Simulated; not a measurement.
# Se on the Rh(111) surface

Se atoms on one face of a Rh(111) slab of four planes, one for every four atoms of the outermost plane. The atoms were relaxed with PBE. Deeper planes are drawn paler.

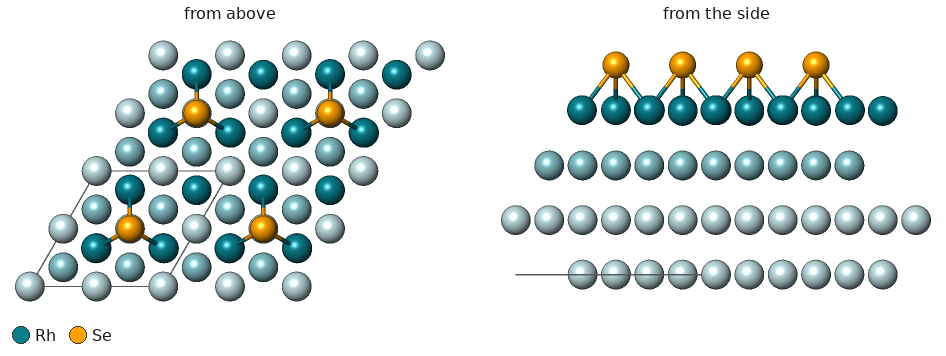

Each Se sits in a hollow between three atoms, 1.83 Å above the outermost plane of Rh, with Se–Rh distances of 2.41 Å. No atom of the second plane lies below it, which makes it the fcc hollow. Whether another site would be lower in energy isn't told by this run.

Measured cost: 2.1 min on 4 threads of Arm Neoverse V1, shared host (relaxation of atoms and DOS, PBE, Rh16Se, 17 atoms, k-mesh 6×6×1, cutoff 420 eV).
